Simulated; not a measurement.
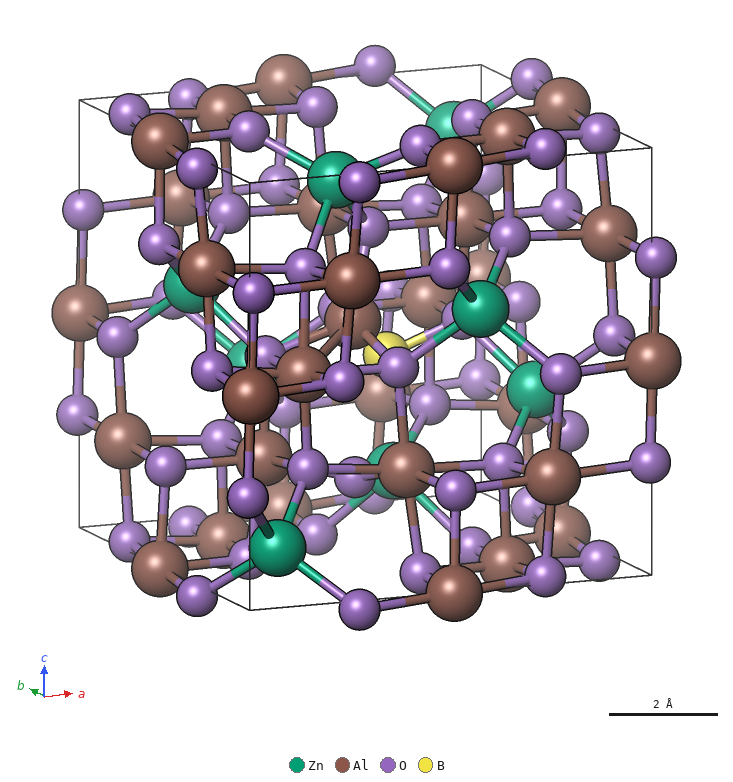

*The structure as given in the input (ball-and-stick view of the cell of the calculation, seen slightly off an axis).*

# Single-point calculation, with input and output: Zn$_{8}$Al$_{16}$O$_{32}$B (part 1 of 2)

System: Zn$_{8}$Al$_{16}$O$_{32}$B (defect cell, 57 atoms in the cell).
Method: DFT, HSE06, PAW, plane waves (unnamed code).

### Input
```yaml
crystal:
  lattice:
    - [8.090807, 0.000000, 0.000000]
    - [0.000000, 8.090807, 0.000000]
    - [0.000000, 0.000000, 8.090807]
  atoms:
    - { symbol: Zn, position: [0.870472, 0.377810, 0.372029] }
    - { symbol: Zn, position: [0.378544, 0.869737, 0.372026] }
    - { symbol: Zn, position: [0.371741, 0.370992, 0.904884] }
    - { symbol: Zn, position: [0.120400, 0.119661, 0.112828] }
    - { symbol: Zn, position: [0.881060, 0.880316, 0.881028] }
    - { symbol: Zn, position: [0.620056, 0.619312, 0.155492] }
    - { symbol: Zn, position: [0.626139, 0.121604, 0.630122] }
    - { symbol: Zn, position: [0.122348, 0.625395, 0.630127] }
    - { symbol: Al, position: [0.504985, 0.990153, 0.000674] }
    - { symbol: Al, position: [0.746884, 0.251249, 0.998592] }
    - { symbol: Al, position: [0.755009, 0.004402, 0.249725] }
    - { symbol: Al, position: [0.990899, 0.504241, 0.000672] }
    - { symbol: Al, position: [0.251995, 0.746141, 0.998591] }
    - { symbol: Al, position: [0.004241, 0.003500, 0.500462] }
    - { symbol: Al, position: [0.445058, 0.444329, 0.554333], spin: 0.125 }
    - { symbol: Al, position: [0.232789, 0.232051, 0.488139] }
    - { symbol: Al, position: [0.243514, 0.491470, 0.241800] }
    - { symbol: Al, position: [0.492214, 0.242767, 0.241801] }
    - { symbol: Al, position: [0.774179, 0.773425, 0.512564] }
    - { symbol: Al, position: [0.253720, 0.999756, 0.750373] }
    - { symbol: Al, position: [0.751087, 0.505697, 0.756143] }
    - { symbol: Al, position: [0.005151, 0.754263, 0.249723] }
    - { symbol: Al, position: [0.000498, 0.252975, 0.750372] }
    - { symbol: Al, position: [0.506441, 0.750348, 0.756138] }
    - { symbol: O, position: [0.516558, 0.009483, 0.235742] }
    - { symbol: O, position: [0.731197, 0.238207, 0.236910] }
    - { symbol: O, position: [0.517062, 0.216219, 0.002659] }
    - { symbol: O, position: [0.741706, 0.015078, 0.015744] }
    - { symbol: O, position: [0.010230, 0.515812, 0.235738] }
    - { symbol: O, position: [0.238958, 0.730448, 0.236908] }
    - { symbol: O, position: [0.015824, 0.740964, 0.015743] }
    - { symbol: O, position: [0.216965, 0.516317, 0.002658] }
    - { symbol: O, position: [0.017551, 0.016807, 0.738023] }
    - { symbol: O, position: [0.239256, 0.238511, 0.733000] }
    - { symbol: O, position: [0.006379, 0.234898, 0.514687] }
    - { symbol: O, position: [0.235642, 0.005640, 0.514689] }
    - { symbol: O, position: [0.250998, 0.250256, 0.261970] }
    - { symbol: O, position: [0.454030, 0.453280, 0.186110], spin: 0.125 }
    - { symbol: O, position: [0.470265, 0.237866, 0.483606], spin: 0.125 }
    - { symbol: O, position: [0.238594, 0.469522, 0.483609], spin: 0.125 }
    - { symbol: O, position: [0.512419, 0.511678, 0.754740], spin: 0.125 }
    - { symbol: O, position: [0.741130, 0.740384, 0.744803] }
    - { symbol: O, position: [0.542855, 0.757235, 0.514741], spin: 0.125 }
    - { symbol: O, position: [0.757956, 0.542111, 0.514733], spin: 0.125 }
    - { symbol: O, position: [0.777647, 0.776897, 0.267324] }
    - { symbol: O, position: [0.991957, 0.991210, 0.265757] }
    - { symbol: O, position: [0.999036, 0.772630, 0.489495] }
    - { symbol: O, position: [0.773375, 0.998287, 0.489493] }
    - { symbol: O, position: [0.761531, 0.269764, 0.759818] }
    - { symbol: O, position: [0.982081, 0.487968, 0.763645] }
    - { symbol: O, position: [0.981748, 0.264832, 0.983566] }
    - { symbol: O, position: [0.760667, 0.488322, 0.989698] }
    - { symbol: O, position: [0.270510, 0.760790, 0.759819] }
    - { symbol: O, position: [0.488712, 0.981341, 0.763643] }
    - { symbol: O, position: [0.489067, 0.759925, 0.989698] }
    - { symbol: O, position: [0.265575, 0.981006, 0.983568] }
    - { symbol: B, position: [0.590116, 0.589409, 0.435152], spin: 0.125 }
  symmetry: { detect: false }
kpoints:
  mp_grid: { grid: [1, 1, 1], shift: [0.25, 0.25, 0.25] }
hamiltonian:
  xc: hse06
magnetization:
  spin_polarized: true
scf:
  occupations: { method: fermi_dirac, width: 0.01 }
output:
  forces: true
  eigenvalues: true
  populations: true
  eigenstates: { kpoints: [[0.25, 0.25, 0.25]], e_range: [-6.0, 6.0], localisation: true }
```

Run on 8 threads of Intel Xeon, 14 GiB of memory available, shared host.

Launched with:
```bash
dft run in.yaml --threads 8 --pin off --max-ram 13300MiB --runs-dir r --events-out ev --progress --plain
```

### Log
```
Pseudopotentials: kind: paw
Functional definition: HSE06
  parameter a = 0.25
  parameter omega = 0.11/bohr
  exchange = pbe_x - a*pbe_x_sr(omega) + a*exact_x_sr(omega)
  correlation = pbe_c
Crystal: 57 atoms, lattice volume = 529.634 Å³
Basis set: ecut = 420 eV, 10395 PW (Γ), exchange–correlation on 120×120×120 points (8 copies of the dense FFT grid, shifted against one another)
Bands: 227, of which v1, the nominal top of the filled ones, is band 170 counted from 1 (169 counted from 0)
Symmetry: 1 space group operations
k-points: 1
Non-local potential: Zn, projectors of the file, l = 0: 2, l = 1: 2, l = 2: 3, l = 3: 1
Non-local potential: Al, projectors of the file, l = 0: 2, l = 1: 2, l = 2: 1
Non-local potential: O, projectors of the file, l = 0: 2, l = 1: 2, l = 2: 1
Non-local potential: B, projectors of the file, l = 0: 2, l = 1: 2, l = 2: 1
PAW form: soft (Blöchl's): semilocal exchange-correlation on the pseudo side does not see the compensation charge
PAW frozen core: Zn, regenerated for the run's functional, and the local potential with it (the file was generated under x = pbe(κ = 0.804, μ = 0.2195149727645171), c = pbe(β = 0.06672455060314922))
PAW frozen core: Al, regenerated for the run's functional, and the local potential with it (the file was generated under x = pbe(κ = 0.804, μ = 0.2195149727645171), c = pbe(β = 0.06672455060314922))
PAW frozen core: O, regenerated for the run's functional, and the local potential with it (the file was generated under x = pbe(κ = 0.804, μ = 0.2195149727645171), c = pbe(β = 0.06672455060314922))
PAW frozen core: B, regenerated for the run's functional, and the local potential with it (the file was generated under x = pbe(κ = 0.804, μ = 0.2195149727645171), c = pbe(β = 0.06672455060314922))
PAW one-centre angular grid: Zn, 590 points (default); XC on 64 Gauss nodes
PAW one-centre angular grid: Al, 110 points (default); XC on 64 Gauss nodes
PAW one-centre angular grid: O, 110 points (default); XC on 96 Gauss nodes
PAW one-centre angular grid: B, 110 points (default); XC on 64 Gauss nodes
Initial density: superposition of atomic densities (chi_scale 0.1, normalization cell, long waves kept (reshape's long-wave potential 0.34 eV rms))
Starting moments: Σ|m| = 1 μB on 8 of 57 sites
Initial wavefunctions: pseudopotential atomic-orbital guess
Functional: x = pbe(κ = 0.804, μ = 0.2195149727645171), c = pbe(β = 0.06672455060314922), warm-up for x = pbe(κ = 0.804, μ = 0.2195149727645171) + 0.25 (exact − pbe) at short range (hse, ω = 0.20786987370883472 Å⁻¹), c = pbe(β = 0.06672455060314922); HSE06 as pw.x's `hse` composes it (authors' and Libxc's form: `xc: wpbeh`)
iter 1 solved again at ethr=1.96e-2 eV; its pass at ethr=1.00e-1 eV (dr2=6.63e1 eV) is discarded
SCF iter   1: F=—  HF=-53546.133538 eV  |F-HF|=—  |Δ(HF+E_count)|=         —  Δρ=6.32e-2 (↑6.32e-2 ↓6.26e-2)  dr2=6.63e1  dr2_m=1.83e-1  M=0.997 μB ∫|m|=1.056 μB  β_m=0.30  ethr=1.96e-2  ⟨swp⟩=2.0  Hψ=2467  notcnv=0
preconditioner: auto → none  [insulator: Δε(μ)=0.133 eV  Ē_g=17.160 eV  σ=0.010 eV  W_gap=1.00  n_scr=146 (ndim 8)  ℏωp=29.7 eV  f_vac=0.000  D(μ)=0.26/eV (n_scr^D=0)]
SCF iter   2: F=—  HF=-53525.605861 eV  |F-HF|=—  |Δ(HF+E_count)|=    2.05e1  Δρ=2.89e-2 (↑2.89e-2 ↓2.86e-2)  dr2=1.18e1  dr2_m=1.06e-1  M=1.000 μB ∫|m|=1.069 μB  β_m=0.30  ethr=1.96e-2  ⟨swp⟩=4.0  Hψ=982  notcnv=0
SCF iter   3: F=—  HF=-53523.980229 eV  |F-HF|=—  |Δ(HF+E_count)|=    1.63e0  Δρ=1.24e-2 (↑1.24e-2 ↓1.23e-2)  dr2=1.24e0  dr2_m=5.17e-2  M=1.000 μB ∫|m|=1.059 μB  β_m=0.30  ethr=3.49e-3  ⟨swp⟩=8.0  Hψ=1415  notcnv=0
SCF iter   4: F=—  HF=-53523.767645 eV  |F-HF|=—  |Δ(HF+E_count)|=   2.13e-1  Δρ=7.21e-3 (↑7.21e-3 ↓7.02e-3)  dr2=4.71e-1  dr2_m=3.01e-2  M=1.000 μB ∫|m|=1.059 μB  β_m=0.30  ethr=3.66e-4  ⟨swp⟩=6.0  Hψ=1375  notcnv=0  defer=2
iter 5 solved again at ethr=7.52e-6 eV; its pass at ethr=1.39e-4 eV (dr2=2.55e-2 eV) is discarded
SCF iter   5: F=—  HF=-53523.863354 eV  |F-HF|=—  |Δ(HF+E_count)|=   9.57e-2  Δρ=2.27e-3 (↑2.27e-3 ↓2.19e-3)  dr2=2.72e-2  dr2_m=1.69e-2  M=1.000 μB ∫|m|=1.060 μB  β_m=0.30  ethr=7.52e-6  ⟨swp⟩=9.0  Hψ=2250  notcnv=0  defer=2
SCF iter   6: F=—  HF=-53523.880176 eV  |F-HF|=—  |Δ(HF+E_count)|=   1.68e-2  Δρ=2.01e-3 (↑2.00e-3 ↓2.01e-3)  dr2=2.28e-2  dr2_m=9.68e-3  M=1.000 μB ∫|m|=1.062 μB  β_m=0.30  ethr=7.52e-6  ⟨swp⟩=6.5  Hψ=1538  notcnv=0
SCF iter   7: F=—  HF=-53523.889778 eV  |F-HF|=—  |Δ(HF+E_count)|=   9.60e-3  Δρ=1.10e-3 (↑1.10e-3 ↓1.08e-3)  dr2=1.04e-3  dr2_m=5.54e-3  M=1.000 μB ∫|m|=1.063 μB  β_m=0.30  ethr=6.73e-6  ⟨swp⟩=6.0  Hψ=1280  notcnv=0  defer=2
Mixer restart at iter 7: flushing history
spin-set hold released at iteration 7 (site moments contracting): the magnetisation degrees of freedom join the quasi-Newton model from the next iteration; the mixer history was flushed
SCF iter   8: F=—  HF=-53523.893274 eV  |F-HF|=—  |Δ(HF+E_count)|=   3.50e-3  Δρ=8.50e-4 (↑8.38e-4 ↓8.50e-4)  dr2=5.63e-4  dr2_m=3.20e-3  M=1.000 μB ∫|m|=1.064 μB  β_m=0.51  ethr=3.07e-7  ⟨swp⟩=4.5  Hψ=1323  notcnv=0
SCF iter   9: F=—  HF=-53523.898768 eV  |F-HF|=—  |Δ(HF+E_count)|=   5.49e-3  Δρ=3.72e-4 (↑3.72e-4 ↓3.61e-4)  dr2=4.26e-4  dr2_m=5.48e-4  M=1.000 μB ∫|m|=1.067 μB  β_m=0.50  ethr=1.66e-7  ⟨swp⟩=5.5  Hψ=1279  notcnv=0
SCF iter  10: F=-53523.899623 eV  HF=-53523.899635 eV  |F-HF|=1.25e-5  |Δ(HF+E_count)|=   8.67e-4  Δρ=1.13e-4 (↑9.99e-5 ↓1.13e-4)  dr2=7.85e-5  dr2_m=3.86e-5  M=1.000 μB ∫|m|=1.069 μB  ethr=1.26e-7  ⟨swp⟩=4.5  Hψ=1294  notcnv=0
SCF 1 stopped early in 10 iterations: F = -53523.899623 eV  dr2 = 7.85e-5
  greatest PAW one-centre occupation: 0.994 electrons in one spin orbital (limit 2), on the Zn atom at site 5 (counted from 0), in its partial waves of l = 2
Initial density: handed on by an earlier stage of this run
Starting moments: Σ|m| = 1 μB on 8 of 57 sites; this step starts from the density that it was given
Initial wavefunctions: those handed on with the density
Functional: x = pbe(κ = 0.804, μ = 0.2195149727645171) + 0.25 (exact − pbe) at short range (hse, ω = 0.20786987370883472 Å⁻¹), c = pbe(β = 0.06672455060314922); HSE06 as pw.x's `hse` composes it (authors' and Libxc's form: `xc: wpbeh`)
Exchange kernel: α = 0.2500, screened, ω = 0.2079 Å⁻¹, Wigner–Seitz truncation, v(0) = 785.7326 eV·Å³, q-mesh 1×1×1, nearest image of the exchange supercell L = 8.09 Å, pair-density grid 40×40×40, without the augmentation charges, whose exchange is taken in its separable form (sized by the pseudopotential files, 54×54×54 at the most)
Frozen-core exchange: fock
SCF iter   1: F=—  HF=-53529.218830 eV  |F-HF|=—  |Δ(HF+E_count)|=         —  Δρ=8.54e-3 (↑8.33e-3 ↓8.54e-3)  dr2=7.58e-1  dr2_m=1.43e-3  M=1.000 μB ∫|m|=1.097 μB  β_m=0.30  ethr=2.32e-7  ⟨swp⟩=13.0  Hψ=2773  notcnv=0
preconditioner: auto → none  [insulator: Δε(μ)=2.387 eV  Ē_g=18.594 eV  σ=0.010 eV  W_gap=1.00  n_scr=146 (ndim 8)  ℏωp=29.7 eV  f_vac=0.000  D(μ)=0.00/eV (n_scr^D=0)]
SCF iter   2: F=—  HF=-53529.137052 eV  |F-HF|=—  |Δ(HF+E_count)|=   8.18e-2  Δρ=5.07e-3 (↑4.92e-3 ↓5.07e-3)  dr2=2.51e-1  dr2_m=1.27e-3  M=1.000 μB ∫|m|=1.097 μB  β_m=0.44  ethr=2.32e-7  ⟨swp⟩=6.5  Hψ=1871  notcnv=0  defer=6
SCF iter   3: F=—  HF=-53529.097170 eV  |F-HF|=—  |Δ(HF+E_count)|=   3.99e-2  Δρ=1.42e-3 (↑1.42e-3 ↓1.38e-3)  dr2=1.62e-2  dr2_m=3.14e-4  M=1.000 μB ∫|m|=1.099 μB  β_m=0.56  ethr=2.32e-7  ⟨swp⟩=5.0  Hψ=1992  notcnv=0
SCF iter   4: F=—  HF=-53529.087992 eV  |F-HF|=—  |Δ(HF+E_count)|=   9.18e-3  Δρ=1.06e-3 (↑1.02e-3 ↓1.06e-3)  dr2=1.27e-2  dr2_m=7.29e-5  M=1.000 μB ∫|m|=1.099 μB  β_m=0.53  ethr=2.32e-7  ⟨swp⟩=5.0  Hψ=1720  notcnv=0
SCF iter   5: F=—  HF=-53529.083704 eV  |F-HF|=—  |Δ(HF+E_count)|=   4.29e-3  Δρ=3.68e-4 (↑3.53e-4 ↓3.68e-4)  dr2=1.55e-3  dr2_m=1.17e-5  M=1.000 μB ∫|m|=1.100 μB  β_m=0.57  ethr=2.32e-7  ⟨swp⟩=5.0  Hψ=1419  notcnv=0
SCF iter   6: F=-53529.083024 eV  HF=-53529.083088 eV  |F-HF|=6.42e-5  |Δ(HF+E_count)|=   6.16e-4  Δρ=7.66e-5 (↑7.23e-5 ↓7.66e-5)  dr2=5.58e-5  dr2_m=2.10e-6  M=1.000 μB ∫|m|=1.100 μB  ethr=2.32e-7  ⟨swp⟩=5.0  Hψ=1151  notcnv=0
SCF 2 stopped early in 6 iterations: F = -53529.083024 eV  dr2 = 5.58e-5
  Residual-converged pass: ⟨swp⟩=4.0  Hψ=1151  notcnv=0  max |occ|·‖R‖ = 6.6e-6 eV (tolerance 6.7e-6 eV)  dr2=5.58e-5  dr2_m=2.11e-6  dr2_onsite=3.21e-5  max |Δocc| = 0.0e0
  greatest PAW one-centre occupation: 0.995 electrons in one spin orbital (limit 2), on the Zn atom at site 5 (counted from 0), in its partial waves of l = 2
hybrid outer 1: dexx = +1.656e-1 eV, tail = 5.08e-4 eV
SCF iter   1: F=—  HF=-53529.077951 eV  |F-HF|=—  |Δ(HF+E_count)|=         —  Δρ=4.03e-5 (↑3.75e-5 ↓4.03e-5)  dr2=1.84e-5  dr2_m=3.54e-7  M=1.000 μB ∫|m|=1.101 μB  β_m=0.30  ethr=7.50e-7  ⟨swp⟩=8.0  Hψ=1071  notcnv=0
preconditioner: auto → none  [insulator: Δε(μ)=2.575 eV  Ē_g=18.478 eV  σ=0.010 eV  W_gap=1.00  n_scr=146 (ndim 8)  ℏωp=29.7 eV  f_vac=0.001  D(μ)=0.00/eV (n_scr^D=0)]
SCF iter   2: F=—  HF=-53529.077970 eV  |F-HF|=—  |Δ(HF+E_count)|=   1.90e-5  Δρ=3.44e-5 (↑3.16e-5 ↓3.44e-5)  dr2=1.06e-5  dr2_m=2.79e-7  M=1.000 μB ∫|m|=1.101 μB  β_m=0.55  ethr=4.83e-9  ⟨swp⟩=6.0  Hψ=1374  notcnv=0
SCF iter   3: F=—  HF=-53529.077970 eV  |F-HF|=—  |Δ(HF+E_count)|=   3.95e-8  Δρ=9.16e-6 (↑9.16e-6 ↓8.46e-6)  dr2=1.13e-6  dr2_m=3.35e-8  M=1.000 μB ∫|m|=1.101 μB  β_m=0.57  ethr=3.12e-9  ⟨swp⟩=4.0  Hψ=1019  notcnv=0  defer=8
SCF iter   4: F=—  HF=-53529.077969 eV  |F-HF|=—  |Δ(HF+E_count)|=   5.51e-7  Δρ=6.24e-6 (↑5.16e-6 ↓6.24e-6)  dr2=4.11e-7  dr2_m=2.15e-8  M=1.000 μB ∫|m|=1.101 μB  β_m=0.51  ethr=2.97e-10  ⟨swp⟩=7.0  Hψ=1352  notcnv=0
SCF iter   5: F=—  HF=-53529.077969 eV  |F-HF|=—  |Δ(HF+E_count)|=   8.07e-8  Δρ=3.73e-6 (↑3.19e-6 ↓3.73e-6)  dr2=1.30e-7  dr2_m=8.31e-9  M=1.000 μB ∫|m|=1.101 μB  β_m=0.60  ethr=1.18e-10  ⟨swp⟩=4.0  Hψ=883  notcnv=0  defer=14
SCF iter   6: F=—  HF=-53529.077969 eV  |F-HF|=—  |Δ(HF+E_count)|=   1.59e-8  Δρ=8.29e-7 (↑6.62e-7 ↓8.29e-7)  dr2=2.79e-9  dr2_m=1.63e-9  M=1.000 μB ∫|m|=1.101 μB  β_m=0.66  ethr=3.80e-11  ⟨swp⟩=9.0  Hψ=1186  notcnv=0
SCF iter   7: F=—  HF=-53529.077969 eV  |F-HF|=—  |Δ(HF+E_count)|=   2.84e-9  Δρ=2.67e-7 (↑2.67e-7 ↓2.61e-7)  dr2=4.05e-10  dr2_m=2.50e-10  M=1.000 μB ∫|m|=1.101 μB  β_m=0.66  ethr=2.16e-12 (applied; sched 1.00e-12)  ⟨swp⟩=6.5  Hψ=901  notcnv=0
SCF iter   8: F=-53529.077969 eV  HF=-53529.077969 eV  |F-HF|=7.28e-11  |Δ(HF+E_count)|=  3.78e-10  Δρ=1.38e-7 (↑8.54e-8 ↓1.38e-7)  dr2=1.10e-10  dr2_m=3.54e-11  M=1.000 μB ∫|m|=1.101 μB  ethr=1.93e-12 (applied; sched 1.00e-12)  ⟨swp⟩=6.5  Hψ=818  notcnv=0
SCF 3 converged in 8 iterations: F = -53529.077969 eV  dr2 = 1.10e-10
  Residual-converged pass: ⟨swp⟩=3.0  Hψ=908  notcnv=0  max |occ|·‖R‖ = 2.2e-7 eV (tolerance 2.7e-7 eV)  dr2=1.20e-10  dr2_m=3.77e-11  dr2_onsite=1.80e-11  max |Δocc| = 0.0e0
```

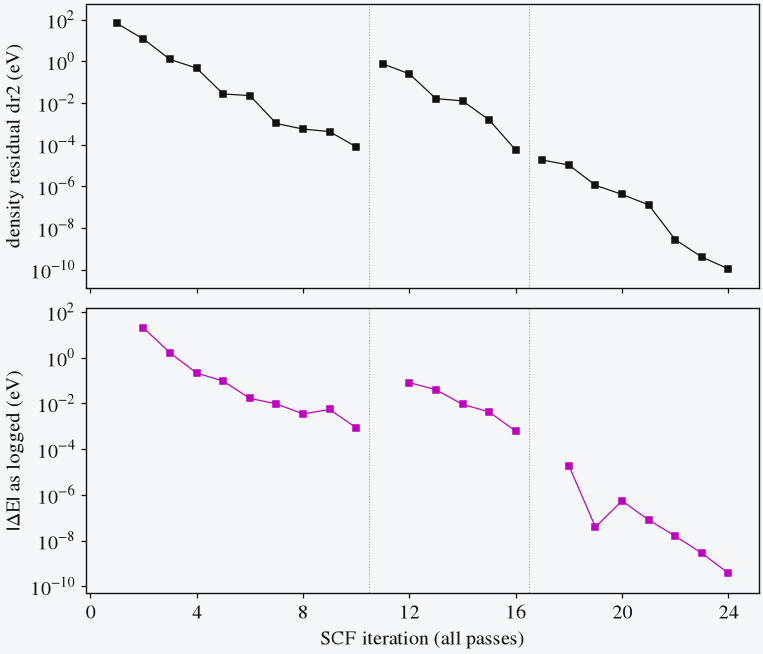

*Convergence of the self-consistent field: density residual dr2 and size of the energy change against the SCF iteration. The run starts with a semilocal functional; after that each stretch between dotted lines is one SCF of the hybrid functional between two exact rebuilds of the exchange operator by the outer loop. Early passes are stopped at a loose threshold.*

The passes take 10, 6 and 8 iterations.

Run time: the HSE06 single point behind this (57 atoms in its input) took 2.1 min (wall time) on 8 threads of Intel Xeon 6975P-C. The machine was shared, so the time is rough. The unnamed code was a development build.
